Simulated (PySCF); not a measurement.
**Geometry relaxation, with input and output: Ge$_{3}$H$_{6}$**

- system: Ge$_{3}$H$_{6}$, multiplicity 3, SMILES [GeH3][Ge][GeH3]
- method: PBE0-D3(BJ)/def2-SVP geometry optimisation, gas phase (PySCF 2.14.0)

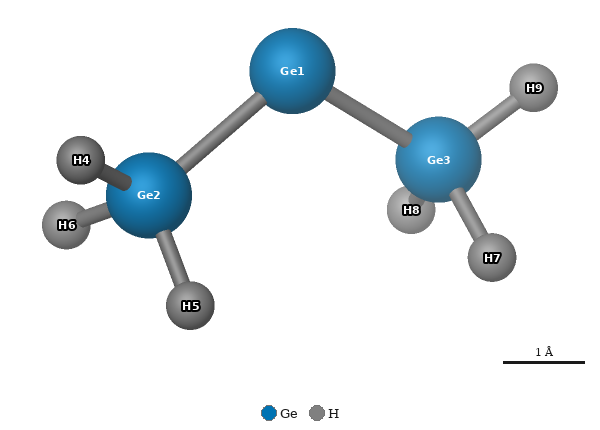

The structure as given in the input (ball-and-stick view, seen at a tilt; atoms are numbered from 1 in the order of the input). Sticks mark near contacts.

Input file
```
{"job": {"xc": "PBE0", "basis": "def2-SVP", "d3": "d3bj", "grid": 2, "kind": "geom", "shake": 0.01}, "charge": 0, "multiplicity": 3}
Ge    -1.226254     0.762743     0.053820
Ge    -0.745478    -1.101129     1.522975
Ge     0.564958     1.175361    -1.533405
H     -1.490274    -1.087701     2.816780
H      0.708332    -1.153951     1.970478
H     -0.979028    -2.505026     0.999568
H      1.972159     1.421564    -0.920980
H      0.875836     0.069767    -2.533631
H      0.363998     2.395225    -2.384154
```

The first line tells a small driver script what to run in PySCF; the rest is the geometry in Å.

Run on 1 CPU thread, shared host.

Launch command:
```bash
OMP_NUM_THREADS=1 python <driver script> task.json out
```

What the program printed
```
step   0  E = -6232.98393894  max force = 0.014493
step   1  E = -6232.99336471  max force = 0.005097
step   2  E = -6232.99373851  max force = 0.001671
step   3  E = -6232.99387887  max force = 0.000625
step   4  E = -6232.99391460  max force = 0.000858
step   5  E = -6232.99395010  max force = 0.000500
step   6  E = -6232.99395449  max force = 0.000141
optimisation converged
```

Trajectory as extended XYZ (Å, eV, eV/Å), 7 frames, from step=0 to step=6
```
9
Properties=species:S:1:pos:R:3:forces:R:3 step=0 energy=-169608.13202
Ge   -1.2263    0.7627    0.0538    0.3342  -0.2052  -0.0866
Ge   -0.7455   -1.1011    1.5230    0.2123  -0.1993   0.0328
Ge    0.5650    1.1754   -1.5334    0.7453   0.0560   0.0904
H    -1.4903   -1.0877    2.8168   -0.6711   0.2783   0.7275
H     0.7083   -1.1540    1.9705    0.5394   0.3138  -0.0936
H    -0.9790   -2.5050    0.9996   -0.2428  -0.3475  -0.5523
H     1.9722    1.4216   -0.9210   -0.2316  -0.0372   0.3854
H     0.8758    0.0698   -2.5336   -0.2754  -0.5364  -0.1655
H     0.3640    2.3952   -2.3841   -0.4103   0.6775  -0.3380
9
Properties=species:S:1:pos:R:3:forces:R:3 step=1 energy=-169608.38851
Ge   -1.0812    0.6763    0.0425   -0.0172   0.0063  -0.0024
Ge   -0.7266   -1.1585    1.5890    0.1029  -0.2621   0.1852
Ge    0.6295    1.2080   -1.5930    0.1965   0.0218  -0.2136
H    -1.5919   -1.0216    2.8607   -0.0010   0.0718  -0.1102
H     0.7639   -1.1651    2.0229   -0.1050   0.0314  -0.0611
H    -1.0397   -2.5360    0.9474    0.0054   0.1437   0.0041
H     1.9815    1.4664   -0.8907   -0.0355  -0.0060   0.0481
H     0.8411    0.0358   -2.5854   -0.0727   0.0582   0.0742
H     0.2676    2.4716   -2.4020   -0.0734  -0.0651   0.0757
9
Properties=species:S:1:pos:R:3:forces:R:3 step=2 energy=-169608.39868
Ge   -1.0606    0.6633    0.0415    0.0062  -0.0030  -0.0001
Ge   -0.7190   -1.1694    1.5969    0.0182  -0.0796   0.0788
Ge    0.6433    1.2072   -1.6003    0.0859   0.0271  -0.0640
H    -1.6062   -0.9992    2.8433   -0.0188   0.0401  -0.0231
H     0.7614   -1.1763    2.0377   -0.0058   0.0099  -0.0117
H    -1.0439   -2.5326    0.9508   -0.0048   0.0152  -0.0206
H     1.9923    1.4735   -0.8966   -0.0215  -0.0059   0.0121
H     0.8366    0.0431   -2.5957   -0.0193  -0.0043   0.0082
H     0.2405    2.4673   -2.3863   -0.0402   0.0004   0.0204
9
Properties=species:S:1:pos:R:3:forces:R:3 step=3 energy=-169608.40250
Ge   -1.0312    0.6457    0.0406    0.0321  -0.0168   0.0011
Ge   -0.7146   -1.1838    1.6115   -0.0263   0.0302  -0.0128
Ge    0.6589    1.2108   -1.6142   -0.0316   0.0089   0.0137
H    -1.6296   -0.9732    2.8297   -0.0070   0.0035   0.0117
H     0.7580   -1.1963    2.0700    0.0124  -0.0101   0.0135
H    -1.0521   -2.5398    0.9611    0.0020  -0.0206  -0.0026
H     2.0069    1.4856   -0.9161    0.0069  -0.0003  -0.0095
H     0.8377    0.0557   -2.6201    0.0127  -0.0064  -0.0114
H     0.2103    2.4722   -2.3712   -0.0011   0.0115  -0.0037
9
Properties=species:S:1:pos:R:3:forces:R:3 step=4 energy=-169608.40347
Ge   -1.0136    0.6357    0.0403    0.0323  -0.0172   0.0015
Ge   -0.7152   -1.1904    1.6203   -0.0237   0.0408  -0.0280
Ge    0.6646    1.2143   -1.6233   -0.0441  -0.0003   0.0247
H    -1.6436   -0.9635    2.8257   -0.0018  -0.0040   0.0105
H     0.7523   -1.2101    2.0950    0.0072  -0.0103   0.0137
H    -1.0554   -2.5471    0.9721    0.0030  -0.0158   0.0035
H     2.0164    1.4929   -0.9345    0.0085   0.0011  -0.0110
H     0.8407    0.0668   -2.6385    0.0130  -0.0020  -0.0099
H     0.1982    2.4783   -2.3657    0.0055   0.0077  -0.0051
9
Properties=species:S:1:pos:R:3:forces:R:3 step=5 energy=-169608.40444
Ge   -0.9827    0.6191    0.0404    0.0150  -0.0067   0.0027
Ge   -0.7172   -1.1990    1.6342   -0.0059   0.0229  -0.0221
Ge    0.6715    1.2195   -1.6380   -0.0257  -0.0081   0.0162
H    -1.6682   -0.9508    2.8184    0.0015  -0.0066   0.0025
H     0.7394   -1.2321    2.1424   -0.0016  -0.0032   0.0062
H    -1.0573   -2.5596    0.9925    0.0021  -0.0024   0.0049
H     2.0330    1.5031   -0.9705    0.0046   0.0016  -0.0048
H     0.8443    0.0875   -2.6717    0.0041   0.0024  -0.0028
H     0.1815    2.4892   -2.3562    0.0058   0.0002  -0.0028
9
Properties=species:S:1:pos:R:3:forces:R:3 step=6 energy=-169608.40456
Ge   -0.9763    0.6169    0.0413    0.0040   0.0008   0.0030
Ge   -0.7175   -1.1990    1.6364    0.0002   0.0053  -0.0073
Ge    0.6716    1.2197   -1.6404   -0.0068  -0.0050   0.0033
H    -1.6747   -0.9511    2.8157    0.0001  -0.0029  -0.0006
H     0.7355   -1.2335    2.1551   -0.0018   0.0004   0.0023
H    -1.0536   -2.5613    0.9957    0.0014   0.0006   0.0014
H     2.0369    1.5019   -0.9796    0.0009   0.0005  -0.0010
H     0.8420    0.0916   -2.6790    0.0000   0.0012  -0.0003
H     0.1804    2.4916   -2.3539    0.0020  -0.0008  -0.0008
```

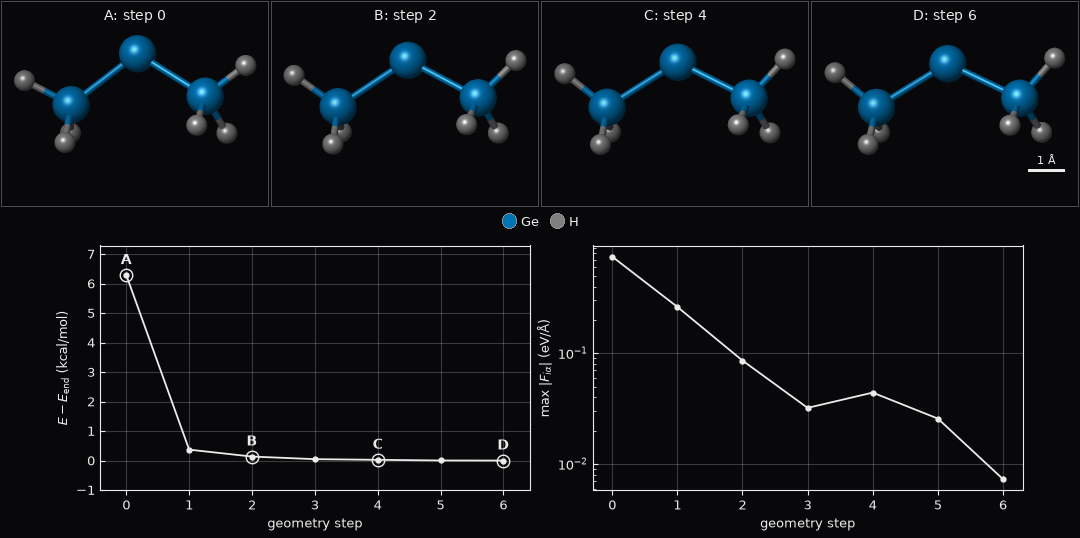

Frames of the relaxation (ball-and-stick view, seen at a tilt) above the curves, on which the letters mark them (steps are counted from 0).

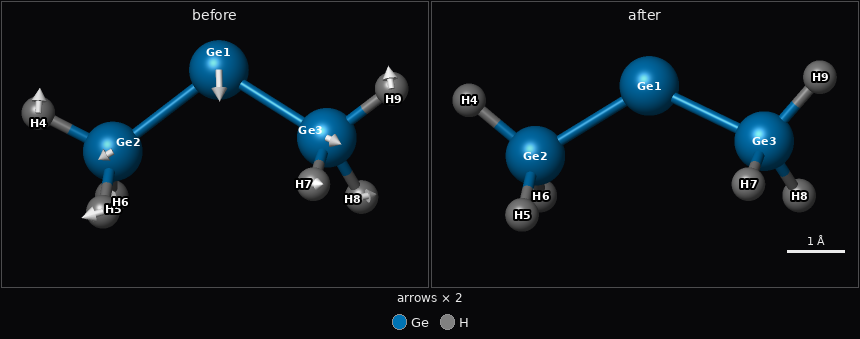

Before (left) and after (right) the relaxation, at one scale (ball-and-stick view, seen at a tilt). The white arrows give the displacements, magnified 2 times. Ge1 moves most after the best rigid fit: 0.29 Å. Largest moves by element: Ge 0.29 Å, H 0.23 Å. Distances before and after: Ge2–H4 1.493 → 1.539 Å, Ge3–H9 1.501 → 1.539 Å, Ge2–H5 1.522 → 1.543 Å, Ge3–H7 1.554 → 1.543 Å. Among the angles that change: Ge2–Ge1–Ge3 112.4° → 124.6°, H7–Ge3–H8 100.9° → 108.9°, Ge1–Ge2–H6 118.2° → 111.3°. Over 6 geometry steps the energy falls by 6.28 kcal/mol. Largest force component: 0.75 eV/Å at the start, 0.0073 eV/Å at the end. (Atoms are counted from 1 in the order of the input.)

Results in brief

| quantity | value |
| --- | --- |
| outcome | converged |
| total energy | −6232.993954 hartree |
| ⟨S²⟩ | 2.005 |
| dipole moment | 0.29 D |
| point group | C1 |
| wall time | 1.9 min |
| peak memory | 0.59 GiB |

Hardware used: one thread of Arm Neoverse V1. The machine was shared with other jobs.
